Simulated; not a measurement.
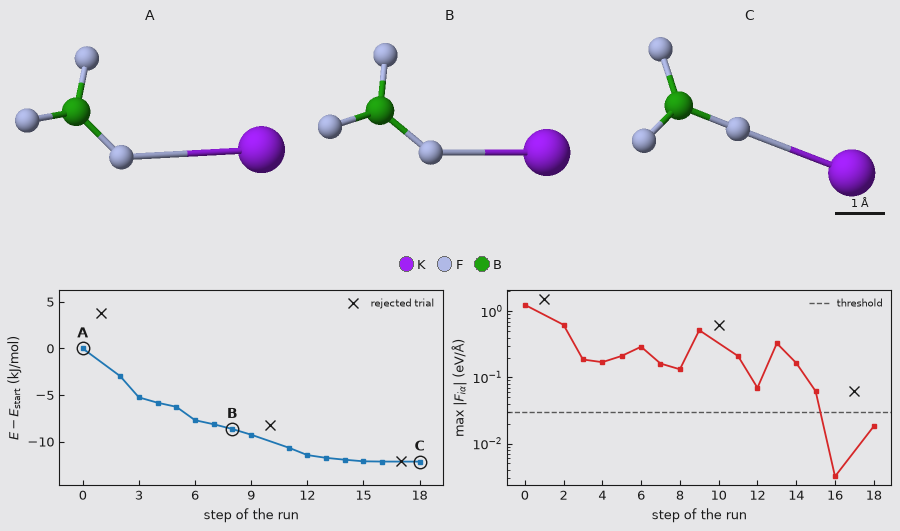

Frames of a relaxation of KBF3 (charge +1) (coarse preliminary run), marked on the history of the run. Style: ball-and-stick. Shown at a tilt.

These are results of RKS PBE-D4/def2-SVP, not measurements.

Input file:
```yaml
crystal:
  periodic: [false, false, false]
  atoms:
    - {symbol: K, position_ang: [-0.040200, -0.026700, -3.317900]}
    - {symbol: F, position_ang: [-0.008600, -0.783300, -0.201000]}
    - {symbol: B, position_ang: [0.002300, 0.007200, 0.866000]}
    - {symbol: F, position_ang: [0.225800, -0.469700, 2.034500]}
    - {symbol: F, position_ang: [-0.179400, 1.272500, 0.618300]}
basis:
  gaussian: {orbitals: def2-SVP}
total_charge: 1
hamiltonian: {xc: pbe, dispersion: d4}
relax: {f_tol: 0.03, max_steps: 250}
```

Command:
```bash
dft run in.yaml --threads 4 --pin off --events-out ev --progress --plain --max-ram 9574MiB
```

Q: What happens along the run?

A: Over 15 accepted moves (18 points after the start) the energy falls by 12.1 kJ/mol. Largest force component: 1.3 eV/Å at the start, 0.018 eV/Å at the end. The line search rejected the trial steps at points 1, 10, 17 of the run. The forces were under the threshold at step 16, but the run went on from there. The atom that moves furthest after the best rigid fit is F2 (0.75 Å). Largest moves by element: F 0.75 Å, K 0.60 Å, B 0.16 Å. Among the contacts that change: K1–F2 3.208 → 2.627 Å, F2–B3 1.328 → 1.366 Å, B3–F4 1.282 → 1.307 Å, B3–F5 1.302 → 1.308 Å. Bond angles that change, for instance: K1–F2–B3 129.8° → 179.2°, F2–B3–F4 120.8° → 118.0°, F2–B3–F5 115.1° → 117.9°. Cost: 13 s on 4 threads of Arm Neoverse V2, with other jobs on the host. From step 0 to 8: K1 moves most (0.33 Å), energy −8.64 kJ/mol. From step 8 to 18: F2 moves most (0.59 Å), energy −3.49 kJ/mol.

```tsv
step	E − E(0), kJ/mol	largest force component, eV/Å	note
0	0.00	1.2566	
1	3.76	1.5562	rejected
2	-2.96	0.6259	
3	-5.24	0.1869	
4	-5.81	0.1703	
5	-6.25	0.2115	
6	-7.69	0.2914	
7	-8.12	0.1623	
8	-8.64	0.1329	
9	-9.24	0.5184	
10	-8.23	0.6282	rejected
11	-10.63	0.2105	
12	-11.42	0.0697	
13	-11.72	0.3287	
14	-11.92	0.1655	
15	-12.10	0.0620	
16	-12.12	0.0032	
17	-12.12	0.0617	rejected
18	-12.13	0.0183
```
